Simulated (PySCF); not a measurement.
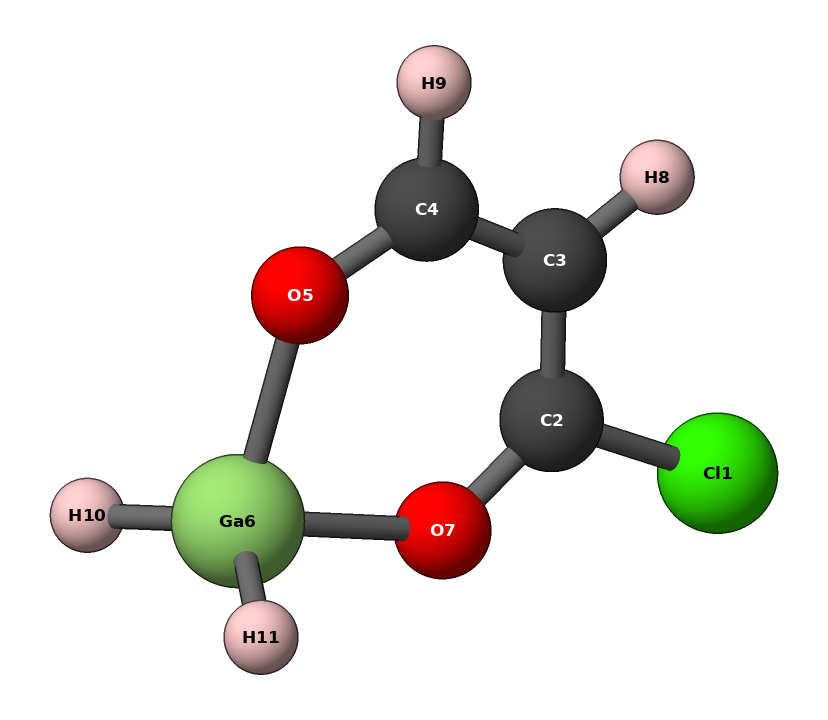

The questions are on isotropic NMR shieldings of the H atoms. The computed structure is the end point of a GFN2-xTB optimisation. No frequency run is at hand to confirm it as a minimum. Properties computed with GIAO PBE0/pcSseg-1 NMR shielding, non-relativistic, gas phase (PySCF 2.14.0).

List the isotropic NMR shieldings of the H atoms.

```tsv
atom	σ (ppm)
H8	26.06
H9	23.37
H10	26.77
H11	26.77
```

The geometry is semi-empirical. Around Ga such bond lengths and angles can be off by a tenth of an ångström or more and by several degrees, and values that hang on the shape move with them.

Cost: the PBE0/pcSseg-1 NMR shielding run behind this (11 atoms in its input) took 41 s of wall time on one thread of Arm Neoverse N1, with a peak memory of 0.73 GiB. The host was shared with other jobs.
